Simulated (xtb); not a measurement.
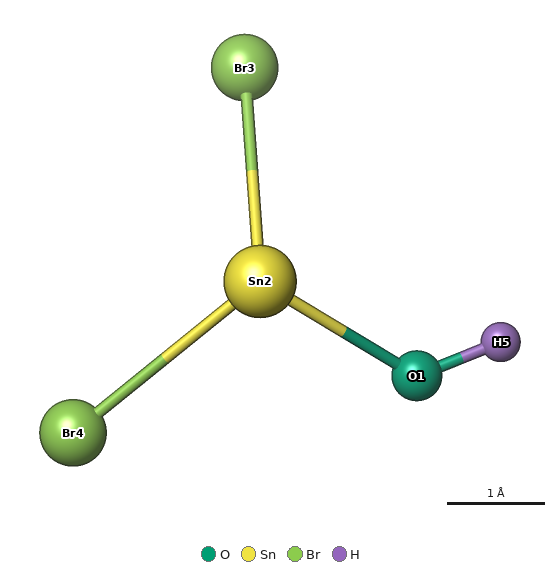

Figure 1. The structure (ball-and-stick view, seen at a tilt; atoms are numbered from 1 in the order of the input). Sticks mark near contacts.

## Run report: SnHBr2O, property calculation

SnHBr2O, multiplicity 2, SMILES [OH][Sn]([Br])[Br], computed with GFN2-xTB (xtb 6.7.1 later snapshot).

The geometry was optimised with GFN2-xTB.

## Log
```
* xtb version 6.7.1
   ID    Z sym.   atoms
    1    8 O      1
    2   50 Sn     2
    3   35 Br     3, 4
    4    1 H      5

           -------------------------------------------------
          |                Calculation Setup                |
           -------------------------------------------------

          program call               : xtb struc.xyz --etemp 10000 --input xcontrol --fod
          coordinate file            : struc.xyz
          omp threads                :                     1

           -------------------------------------------------
          |                 G F N 2 - x T B                 |
           -------------------------------------------------

      * Hamiltonian:
        H0-scaling (s, p, d)           1.850000    2.230000    2.230000
        zeta-weighting                 0.500000
      * Dispersion:
        s8                             2.700000
        a1                             0.520000
        a2                             5.000000
        s9                             5.000000
      * Repulsion:
        kExp                           1.500000    1.000000
        rExp                           1.000000
      * Coulomb:
        alpha                          2.000000
        third order                    shell-resolved
        anisotropic                    true
        a3                             3.000000
        a5                             4.000000
        cn-shift                       1.200000
        cn-exp                         4.000000
        max-rad                        5.000000

          ...................................................
          :                      SETUP                      :
          :.................................................:
          :  # basis functions                  35          :
          :  # atomic orbitals                  32          :
          :  # shells                           12          :
          :  # electrons                        25          :
          :  max. iterations                   250          :
          :  Hamiltonian                  GFN2-xTB          :
          :  restarted?                      false          :
          :  GBSA solvation                  false          :
          :  PC potential                    false          :
          :  electronic temp.        10000.0000000     K    :
          :  accuracy                    1.0000000          :
          :  -> integral cutoff          0.2500000E+02      :
          :  -> integral neglect         0.1000000E-07      :
          :  -> SCF convergence          0.1000000E-05 Eh   :
          :  -> wf. convergence          0.1000000E-03 e    :
          :  Broyden damping             0.4000000          :
          :  net charge                          0          :
          :  unpaired electrons                  1          :
          ...................................................

 iter      E             dE          RMSdq      gap      omega  full diag
   1    -11.7347483 -0.117347E+02  0.244E+01    3.36       0.0  T
   2    -10.3268516  0.140790E+01  0.438E+01    3.99       1.0  T
   3    -14.2851843 -0.395833E+01  0.213E+01    8.31       1.0  T
   4    -14.5684811 -0.283297E+00  0.157E+01    8.03       1.0  T
   5    -15.0504346 -0.481954E+00  0.480E+00    6.33       1.0  T
   6    -15.0465229  0.391171E-02  0.408E+00    6.44       1.0  T
   7    -15.0404100  0.611288E-02  0.719E+00    6.42       1.0  T
   8    -15.0631299 -0.227199E-01  0.292E+00    6.15       1.0  T
   9    -15.0630875  0.424428E-04  0.104E+00    6.20       1.0  T
  10    -15.0609648  0.212266E-02  0.132E+00    6.20       1.0  T
  11    -15.0637570 -0.279222E-02  0.404E-01    6.40       1.0  T
  12    -15.0634972  0.259833E-03  0.213E-01    6.44       1.0  T
  13    -15.0640289 -0.531707E-03  0.228E-01    6.41       1.0  T
  14    -15.0640686 -0.396975E-04  0.136E-01    6.39       1.0  T
  15    -15.0641073 -0.387051E-04  0.147E-02    6.38       3.0  T
  16    -15.0641072  0.107532E-06  0.272E-02    6.37       1.6  T
  17    -15.0641082 -0.979637E-06  0.135E-02    6.38       3.3  T
  18    -15.0641084 -0.245174E-06  0.540E-03    6.38       8.3  T
  19    -15.0641084 -0.196690E-07  0.380E-03    6.37      11.8  T
  20    -15.0641085 -0.252813E-07  0.460E-04    6.38      97.3  T
  21    -15.0641085  0.478217E-09  0.101E-03    6.38      44.2  T
  22    -15.0641085 -0.134256E-08  0.283E-04    6.38     158.1  T

   *** convergence criteria satisfied after 22 iterations ***

         #    Occupation            Energy/Eh            Energy/eV
      -------------------------------------------------------------
         1        2.0000           -0.8798150             -23.9410
       ...           ...                  ...                  ...
         7        1.9315           -0.4771312             -12.9834
         8        1.9094           -0.4675849             -12.7236
         9        1.8711           -0.4552438             -12.3878
        10        1.8501           -0.4498073             -12.2399
        11        1.8440           -0.4483495             -12.2002
        12        1.8343           -0.4461199             -12.1395
        13        1.7444           -0.4293716             -11.6838 (HOMO)
        14        0.0325           -0.1950877              -5.3086 (LUMO)
        15        0.0272           -0.1892450              -5.1496
        16        0.0154           -0.1710196              -4.6537
        17        0.0013           -0.0918392              -2.4991
        18        0.0009           -0.0818515              -2.2273
       ...           ...                  ...                  ...
        32                          0.8131267              22.1263
      -------------------------------------------------------------
                  HL-Gap            0.2342839 Eh            6.3752 eV
             Fermi-level           -0.3484221 Eh           -9.4810 eV

 SCC (total)                   0 d,  0 h,  0 min,  0.010 sec
 SCC setup                      ...        0 min,  0.000 sec (  0.914%)
 Dispersion                     ...        0 min,  0.000 sec (  0.242%)
 classical contributions        ...        0 min,  0.000 sec (  0.061%)
 integral evaluation            ...        0 min,  0.001 sec ( 11.251%)
 iterations                     ...        0 min,  0.007 sec ( 68.703%)
 molecular gradient             ...        0 min,  0.002 sec ( 17.340%)
 printout                       ...        0 min,  0.000 sec (  1.248%)

         :::::::::::::::::::::::::::::::::::::::::::::::::::::
         ::                     SUMMARY                     ::
         :::::::::::::::::::::::::::::::::::::::::::::::::::::
         :: total energy             -15.044242667726 Eh    ::
         :: gradient norm              0.040256697472 Eh/a0 ::
         :: HOMO-LUMO gap              6.375188748692 eV    ::
         ::.................................................::
         :: SCC energy               -15.064105326071 Eh    ::
         :: -> isotropic ES            0.011924233937 Eh    ::
         :: -> anisotropic ES         -0.000575981886 Eh    ::
         :: -> anisotropic XC         -0.011657010494 Eh    ::
         :: -> dispersion             -0.004360636009 Eh    ::
         :: repulsion energy           0.019862658344 Eh    ::
         :: add. restraining           0.000000000000 Eh    ::
         :: total charge              -0.000000000000 e     ::
         :::::::::::::::::::::::::::::::::::::::::::::::::::::

           -------------------------------------------------
          |                Property Printout                |
           -------------------------------------------------

    * Orbital Energies and Occupations

         #    Occupation            Energy/Eh            Energy/eV
      -------------------------------------------------------------
         1        2.0000           -0.8798150             -23.9410
         2        2.0000           -0.8580616             -23.3490
         3        2.0000           -0.8357235             -22.7412
         4        1.9999           -0.6794763             -18.4895
         5        1.9945           -0.5588858             -15.2081
         6        1.9425           -0.4830028             -13.1432
         7        1.9315           -0.4771312             -12.9834
         8        1.9094           -0.4675849             -12.7236
         9        1.8711           -0.4552438             -12.3878
        10        1.8501           -0.4498073             -12.2399
        11        1.8440           -0.4483495             -12.2002
        12        1.8343           -0.4461199             -12.1395
        13        1.7444           -0.4293716             -11.6838 (HOMO)
        14        0.0325           -0.1950877              -5.3086 (LUMO)
        15        0.0272           -0.1892450              -5.1496
        16        0.0154           -0.1710196              -4.6537
        17        0.0013           -0.0918392              -2.4991
        18        0.0009           -0.0818515              -2.2273
        19        0.0006           -0.0664910              -1.8093
        20        0.0001            0.0030603               0.0833
        21        0.0000            0.0113403               0.3086
        22        0.0000            0.0121741               0.3313
        23        0.0000            0.0127915               0.3481
        24        0.0000            0.0203037               0.5525
       ...           ...                  ...                  ...
        32                          0.8131267              22.1263
      -------------------------------------------------------------
                  HL-Gap            0.2342839 Eh            6.3752 eV
             Fermi-level           -0.3484221 Eh           -9.4810 eV

     #   Z          covCN         q      C6AA      α(0)
     1   8          1.565    -0.537    23.773     6.579
     2  50          2.397     0.514   386.210    39.849
     3  35          0.816    -0.154   188.994    22.165
     4  35          0.821    -0.127   188.232    22.120
     5   1          0.806     0.304     0.709     1.322

 Mol. C6AA /au·bohr⁶  :       2753.431995
 Mol. C8AA /au·bohr⁸  :     212129.401312
 Mol. α(0) /au        :         92.035165

NFOD :     1.1565

 Loewdin FODpop      n(s)   n(p)   n(d)
     1      0.1745   0.002  0.172  0.000
     2      0.1622   0.006  0.094  0.062
     3      0.4086   0.000  0.400  0.009
     4      0.4091   0.000  0.400  0.009
     5      0.0020   0.002  0.000  0.000

Wiberg/Mayer (AO) data.
largest (>0.10) Wiberg bond orders for each atom

 ---------------------------------------------------------------------------
     #   Z sym  total        # sym  WBO       # sym  WBO       # sym  WBO
 ---------------------------------------------------------------------------
     1   8      1.846 --     2      0.937     5      0.881
     2  50      2.365 --     1      0.937     4      0.727     3      0.680
     3  35      0.712 --     2      0.680
     4  35      0.755 --     2      0.727
     5   1      0.904 --     1      0.881
 ---------------------------------------------------------------------------

Topologies differ in total number of bonds
Writing topology from bond orders to xtbtopo.mol

molecular dipole:
                 x           y           z       tot (Debye)
 q only:        0.481       0.176      -0.793
   full:        0.736       1.071      -1.528       5.098
molecular quadrupole (traceless):
                xx          xy          yy          xz          yz          zz
 q only:       -4.207       2.200       0.483      -1.417       2.234       3.724
  q+dip:      -11.379       0.762       0.492      -4.378       4.636      10.886
   full:      -11.816       1.103       0.083      -4.442       4.392      11.733

 cube_pthr     :   0.050
 cube_step     :   0.400
 cube_boundoffset     :   3.000
 non-zero P (%):   1.270   nmat:       8
 Grid Boundaries (x y z) :
   6.8370945652201787        6.9475055935033767        4.2474365607538225
  -7.0015990038206368       -6.2229978254067717       -4.4980047962478693
 Total # of points       25410
 writing fod.cub
 N    (numint) :  0.935
cpu  time for cube

           -------------------------------------------------
          | TOTAL ENERGY              -15.044242667726 Eh   |
          | GRADIENT NORM               0.040256697472 Eh/α |
          | HOMO-LUMO GAP               6.375188748692 eV   |
           -------------------------------------------------

------------------------------------------------------------------------
------------------------------------------------------------------------
 total:
 *  cpu-time:     0 d,  0 h,  0 min,  0.066 sec
 * ratio c/w:     0.999 speedup
 SCF:
 *  cpu-time:     0 d,  0 h,  0 min,  0.010 sec
 * ratio c/w:     1.000 speedup
```

## Standard error
```
normal termination of xtb
```

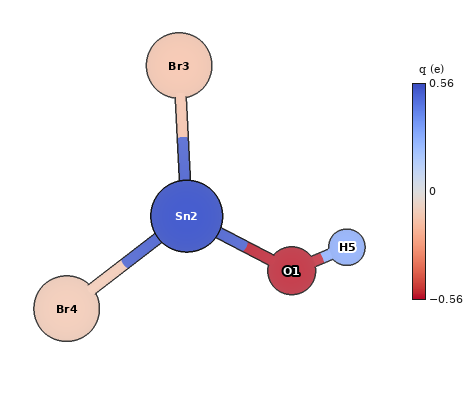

Figure 2. Mulliken charges, as the colour of each atom (ball-and-stick view, seen on its broad side; atoms are numbered from 1 in the order of the input). By element: O −0.54, Sn +0.51, Br −0.15 to −0.13 and H +0.30 e.

This output came from the following input.

## Input file (struc.xyz)
```
5

O     -0.286713     1.410485     0.040883
Sn     0.079825    -0.431027    -0.792710
Br     2.030503    -1.436552     0.660115
Br    -2.117555    -1.705537    -0.224616
H      0.343940     2.088930     0.274829
```

## File xcontrol
```
$chrg 0
$spin 1
$scc
   temp=10000
$end
```

Run as:
```bash
xtb struc.xyz --etemp 10000 --input xcontrol --fod > run.log 2> xtb.err
```

## Key numbers

| quantity | value |
| --- | --- |
| outcome | converged |
| electrons treated | 25 |
| total energy | −15.044243 hartree |
| dispersion energy | −0.004361 hartree |
| basis functions | 35 |
| dipole moment | 5.10 D |
| hardware | 1 thread of Arm Neoverse N1, 98 GiB of memory available, shared host |
| peak memory | 0.075 GiB |

Settings chosen away from the usual ones: method = gfn2-xtb; task = fod; geo = {"prev": "A"}; x = {"etemp": 10000}.
